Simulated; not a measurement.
# BrH7OSi3: rigid torsion scan from a Python script

Aim: a rigid torsion scan, for BrH7OSi3, run from a script. SMILES: [SiH3][SiH2]O[SiH2]Br.

Program: the Python package of the program. Level of theory: PBE0/def2-SVP. These are calculated values, not measurements.

### Step 1. The system

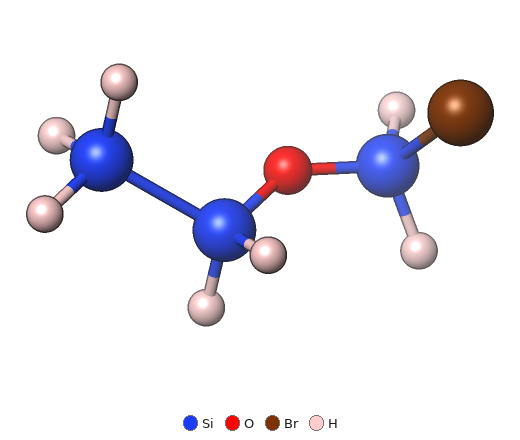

The starting structure, viewed from a chosen angle; silicon blue, oxygen red, bromine brown, hydrogen pink.

The script holds or builds the structure itself.

### Step 2. The script

brh7osi3.py

```python
"""Rigid torsion scan of BrH7OSi3."""

import dft as az
from ase import Atoms

atoms = Atoms(["Si", "Si", "O", "Si", "Br", "H", "H", "H", "H", "H", "H", "H"], positions=[
    [-2.4132, -0.2389, -0.5327],
    [-0.5, 0.4853, 0.5422],
    [0.8103, -0.4235, 0.0934],
    [2.4603, -0.3486, 0.1321],
    [3.154, 0.951, -1.5162],
    [-2.7017, -1.6603, -0.1948],
    [-3.5869, 0.5803, -0.1228],
    [-2.2651, -0.1325, -2.0103],
    [-0.2313, 1.9095, 0.2157],
    [-0.6588, 0.3822, 2.0163],
    [3.0185, -1.7094, -0.0539],
    [2.9138, 0.2047, 1.4311],
])

# relax first, so that the scan starts from a minimum
first = (
    az.Crystal.molecule_from_ase(atoms).calculation()
    .basis(gaussian="def2-SVP")
    .functional("pbe0")
    .relax(force_tolerance=0.02, max_steps=80)
)
atoms.positions = first.run(threads=1, backend="cpu").report["positions_ang"]

start = atoms.get_dihedral(0, 1, 2, 3)
energies = {}
for turn in range(0, 360, 30):
    turned = atoms.copy()
    turned.set_dihedral(0, 1, 2, 3, start + turn, indices=[2, 3, 4, 10, 11])
    calculation = (
        az.Crystal.molecule_from_ase(turned).calculation()
        .basis(gaussian="def2-SVP")
        .functional("pbe0")
    )
    energies[round((start + turn) % 360)] = calculation.run(threads=1, backend="cpu").report["free_energy_ev"]
floor = min(energies.values())
print("dihedral Si0-Si1-O2-Si3 (deg)   E - E(min) (eV)")
for angle, e in sorted(energies.items()):
    print(f"{angle:8d} {(e - floor):14.3f}  " + "#" * int(30 * (e - floor) / max(max(energies.values()) - floor, 1e-9)))
```

### Step 3. The input behind the calls

The engine receives this input (first run):

```yaml
crystal:
  periodic: [false, false, false]
  atoms:
    - { symbol: Si, position_ang: [-2.4132, -0.2389, -0.5327] }
    - { symbol: Si, position_ang: [-0.5, 0.4853, 0.5422] }
    - { symbol: O, position_ang: [0.8103, -0.4235, 0.0934] }
    - { symbol: Si, position_ang: [2.4603, -0.3486, 0.1321] }
    - { symbol: Br, position_ang: [3.154, 0.951, -1.5162] }
    - { symbol: H, position_ang: [-2.7017, -1.6603, -0.1948] }
    - { symbol: H, position_ang: [-3.5869, 0.5803, -0.1228] }
    - { symbol: H, position_ang: [-2.2651, -0.1325, -2.0103] }
    - { symbol: H, position_ang: [-0.2313, 1.9095, 0.2157] }
    - { symbol: H, position_ang: [-0.6588, 0.3822, 2.0163] }
    - { symbol: H, position_ang: [3.0185, -1.7094, -0.0539] }
    - { symbol: H, position_ang: [2.9138, 0.2047, 1.4311] }
basis:
  gaussian:
    orbitals: def2-SVP
hamiltonian:
  xc: pbe0
relax:
  f_tol: 0.02
  max_steps: 80
```

### Step 4. The run

On the command line:

```console
> python brh7osi3.py
```

The program printed:

```text
dihedral Si0-Si1-O2-Si3 (deg)   E - E(min) (eV)
       2          0.045  ##############################
      32          0.024  ###############
      62          0.020  #############
      92          0.004  ##
     122          0.009  ######
     152          0.005  ###
     182          0.000
     212          0.003  ##
     242          0.009  #####
     272          0.010  ######
     302          0.011  #######
     332          0.021  #############
```

It took 8 min on 1 thread of Arm Neoverse V1, shared host; peak memory 0.45 GiB.

### Step 5. How the relaxation of run 0 went

The steps of the relaxation:

| step | energy from step 1 (eV) | largest force component (eV/Å) |
| --- | --- | --- |
| 1 | 0.0000 | 0.5052 |
| 2 | -0.0265 | 0.4611 |
| 3 | -0.0326 | 0.1220 |
| 4 | -0.0335 | 0.0433 |
| 5 | -0.0352 | 0.1011 |
| 6 | -0.0387 | 0.0677 |
| 7 | -0.0402 | 0.1987 |
| 8 | -0.0424 | 0.0594 |
| 9 | -0.0429 | 0.0222 |
| 10 | -0.0440 | 0.0179 |
| 11 | -0.0444 | 0.1005 |
| 12 | -0.0454 | 0.0446 |
| 13 | -0.0457 | 0.0434 |
| 14 | -0.0461 | 0.0105 |
| 15 | -0.0464 | 0.0298 |
| 16 | -0.0465 | 0.0204 |
| 17 | -0.0467 | 0.0255 |
| 18 | -0.0468 | 0.0304 |
| 19 | -0.0469 | 0.0314 |
| 20 | -0.0471 | 0.0308 |
| 21 | -0.0473 | 0.0420 |
| 22 | -0.0476 | 0.0466 |
| 23 | -0.0481 | 0.0667 |
| 24 | -0.0481 | 0.0812 |
| 25 | -0.0485 | 0.0506 |
| 26 | -0.0487 | 0.0307 |
| 27 | -0.0488 | 0.0233 |
| 28 | -0.0492 | 0.0287 |
| 29 | -0.0491 | 0.0941 |
| 30 | -0.0495 | 0.0296 |
| 31 | -0.0495 | 0.0682 |
| 32 | -0.0499 | 0.0243 |
| 33 | -0.0500 | 0.0378 |
| 34 | -0.0503 | 0.0468 |
| 35 | -0.0505 | 0.0456 |
| 36 | -0.0507 | 0.0573 |
| 37 | -0.0510 | 0.0549 |
| 38 | -0.0511 | 0.0515 |
| 39 | -0.0514 | 0.0506 |
| 40 | -0.0516 | 0.0311 |
| 41 | -0.0518 | 0.0286 |
| 42 | -0.0518 | 0.0243 |
| 43 | -0.0519 | 0.0150 |
| 44 | -0.0520 | 0.0083 |

Step 1 is the start. Steps 29, 31 were tried and not accepted.

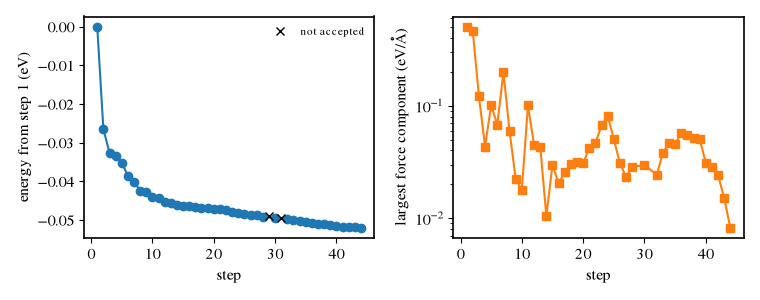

Energy and largest force along the relaxation.

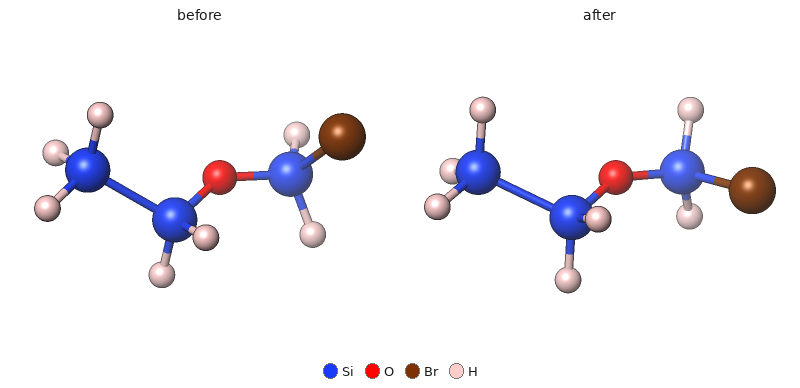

Before and after, at one scale.

Before: Bond lengths: Si1–Si2 2.311 Å, Si2–O3 1.657 Å, O3–Si4 1.652 Å, Si4–Br5 2.211 Å, Si1–H6 1.489 Å, Si1–H7 1.489 Å, Si1–H8 1.489 Å, Si2–H9 1.486 Å, Si2–H10 1.486 Å, Si4–H11 1.483 Å, Si4–H12 1.483 Å. Angles (14 of 19 angles, heavy atoms first): Si1–Si2–O3 110.9°, Si2–O3–Si4 139.4°, O3–Si4–Br5 108.8°, Si1–Si2–H9 110.4°, Si1–Si2–H10 110.6°, O3–Si2–H9 108.9°, O3–Si2–H10 108.4°, Si2–Si1–H6 110.7°, Si2–Si1–H7 110.6°, Si2–Si1–H8 110.9°, O3–Si4–H11 109.4°, O3–Si4–H12 110.0°, Br5–Si4–H11 109.1°, Br5–Si4–H12 109.7°.

After: Bond lengths: Si1–Si2 2.345 Å, Si2–O3 1.675 Å, O3–Si4 1.644 Å, Si4–Br5 2.228 Å, Si1–H6 1.495 Å, Si1–H7 1.497 Å, Si1–H8 1.495 Å, Si2–H9 1.495 Å, Si2–H10 1.497 Å, Si4–H11 1.484 Å, Si4–H12 1.488 Å. Angles (14 of 19 angles, heavy atoms first): Si1–Si2–O3 107.6°, Si2–O3–Si4 145.6°, O3–Si4–Br5 110.3°, Si1–Si2–H9 111.1°, Si1–Si2–H10 110.8°, O3–Si2–H9 109.6°, O3–Si2–H10 109.5°, Si2–Si1–H6 110.2°, Si2–Si1–H7 109.3°, Si2–Si1–H8 110.3°, O3–Si4–H11 108.8°, O3–Si4–H12 110.6°, Br5–Si4–H11 107.9°, Br5–Si4–H12 107.1°.

Run 0 is this relaxation; the runs after it count from 1.

### Step 6. The runs side by side

From the records of these 12 runs:

| run | turn (°) | energy from run 1 (eV) | SCF cycles | CPU time (s) |
| --- | --- | --- | --- | --- |
| 1 | 0 | 0.0000 | 16 | 7 |
| 2 | 30 | 0.0031 | 16 | 7 |
| 3 | 60 | 0.0087 | 16 | 7 |
| 4 | 90 | 0.0100 | 16 | 7.1 |
| 5 | 120 | 0.0111 | 16 | 7.2 |
| 6 | 150 | 0.0206 | 16 | 7.4 |
| 7 | 180 | 0.0448 | 16 | 7.5 |
| 8 | 210 | 0.0235 | 16 | 7.6 |
| 9 | 240 | 0.0203 | 16 | 7.4 |
| 10 | 270 | 0.0039 | 16 | 7.3 |
| 11 | 300 | 0.0090 | 16 | 7.2 |
| 12 | 330 | 0.0047 | 16 | 7.1 |

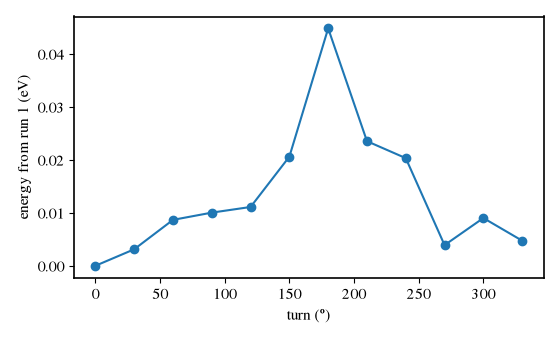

Energy against turn; lines join the points.

### Step 7. Summary of results

```
              quantity     value
         runs compared        12
       range of energy  0.045 eV
lowest point, turn (°)         0
```

**Reading.** The lowest point lies at a turn of 0°, the highest 0.045 eV (4.3 kJ/mol) above it at 180°. The grid can miss the true lowest and highest points, and the rest of the molecule is held rigid. Run 0: The relaxation took 41 moves; the largest shift is 1.271 Å, of atom 5 (Br). So large a move can change the bonding: the results belong to the relaxed structure. The scan is rigid and the energies are electronic, in a modest basis. With rigid groups the curve can differ much from the relaxed path, the start wasn't checked as a minimum of this torsion, and equivalent turns needn't return to the same energy.
